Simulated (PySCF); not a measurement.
The calculation's input:

```
{"job": {"kind": "nmr", "xc": "PBE0", "basis": "pcSseg-1"}, "charge": 0, "multiplicity": 1}
C     -0.297602    -1.320291    -1.180962
C     -0.039027    -0.354718    -0.302307
Si    -1.246158     0.975309     0.297233
C      1.269406    -0.229858     0.307687
N      1.434046     0.712146     1.130379
H      0.446298    -2.048040    -1.476126
H     -1.266844    -1.421791    -1.639576
H     -1.440087     0.839632     1.737515
H     -0.739336     2.292229    -0.076175
H     -2.518784     0.724481    -0.396848
H      2.042004    -0.958868     0.021875
H      2.357282     0.789083     1.551278
```

Command:

```sh
OMP_NUM_THREADS=1 python probes_run.py task.json out
```

Geometry: GFN2-xTB.

These are results of PySCF 2.14.0, PBE0/pcSseg-1, SCF density, gas phase, non-relativistic, not measurements.

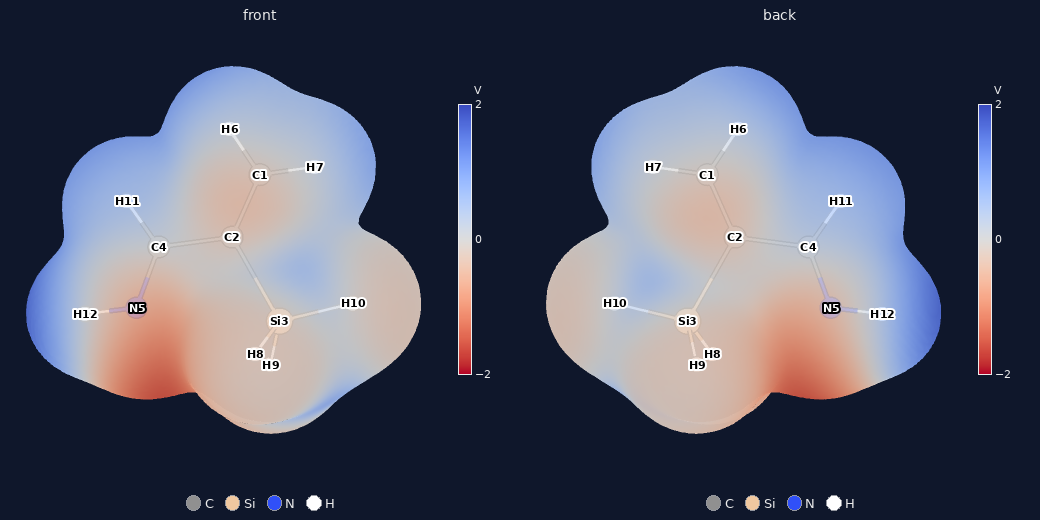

C$_{3}$H$_{7}$NSi (SMILES [H]/N=C/C(=C)[SiH3]). The molecular electrostatic potential painted on the density surface at 0.002 e/bohr³, seen from the front and from behind; red is negative and blue positive.

**Where is the surface potential most negative and most positive?**

The most negative region (about −1.5 V) lies over N5, the most positive (about +1.6 V) over H12. N5 is a likely acceptor of a hydrogen bond.

**How polar is the molecule by this calculation?**

Its dipole moment is 2.34 D.

The PBE0/pcSseg-1 NMR shielding run behind this (12 atoms in its input) took 38 s of wall time on one thread of Intel Xeon at 2.5 GHz, with a peak memory of 0.61 GiB. The host was shared, so the time is rough.
